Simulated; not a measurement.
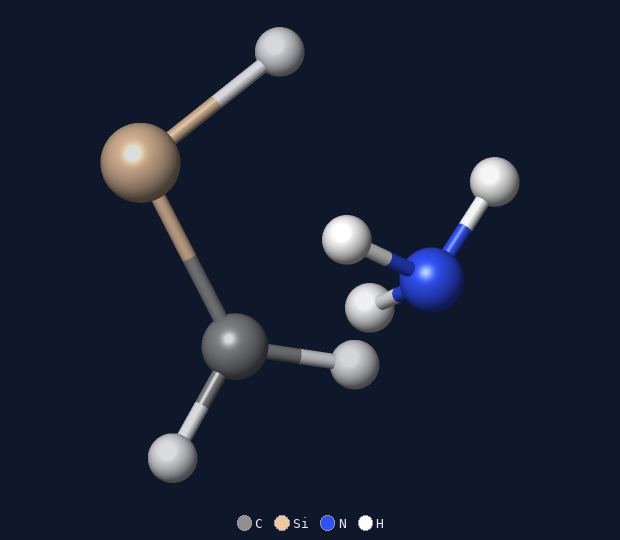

State: charge −1, singlet. Computed geometry: PBE0-D4/def2-TZVPD optimisation. No frequency run is at hand to confirm it as a minimum. Method: RKS PBE0-D4/def2-TZVPPD.

Predict the main results.

The species is CH6NSi(-).
- HOMO energy (Kohn–Sham orbital): −0.65 eV
- dispersion correction: −12.8 kJ/mol

The PBE0-D4/def2-TZVPPD run behind this (9 atoms in its input) took 3.9 s of wall time on 2 threads of Intel Xeon Platinum 8488C. The host was shared with other jobs. The program was a development build.
